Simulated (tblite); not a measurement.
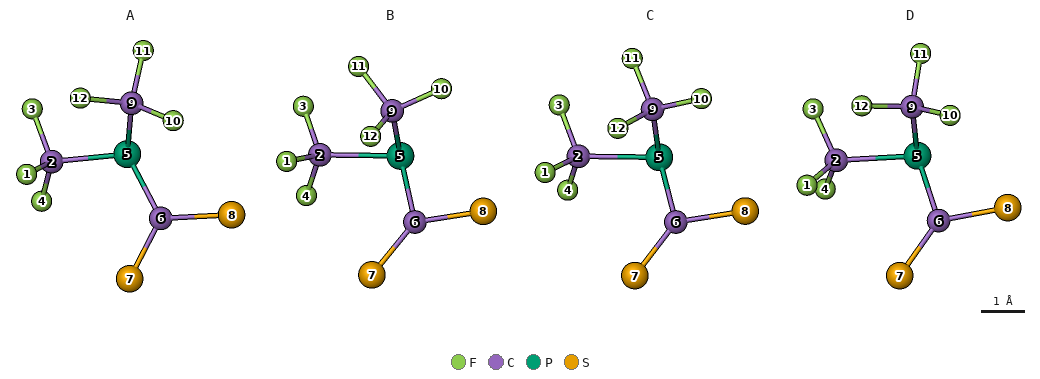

4 geometries from one relaxation of C3PS2F6 (charge −1), in shuffled order. The picture is a ball-and-stick view, seen at a tilt.

All numbers below come from GFN2-xTB geometry optimisation, gas phase in tblite. 

### Put them in the order of the run, from the start to the converged end.

A, D, C, B. They are steps 0, 36, 76, 113, at +36.2 kcal/mol, +1.94 kcal/mol, +0.71 kcal/mol relative to the last. The energy falls by 36.2 kcal/mol in 113 geometry steps. The atom that moves furthest after the best rigid fit is F12 (1.24 Å). By element the largest moves are F 1.24 Å, S 0.63 Å, P 0.35 Å, C 0.26 Å. Some distances before and after: P5–S8 3.117 → 2.656 Å, C6–S8 1.810 → 1.682 Å, C2–P5 1.847 → 1.938 Å, F1–C2 1.400 → 1.338 Å. Bond angles that change, for instance: P5–C6–S8 118.7° → 98.5°, C2–P5–C9 105.9° → 90.9°, S7–C6–S8 118.6° → 133.3°. Groups turn about P5–C9 by about 60°.
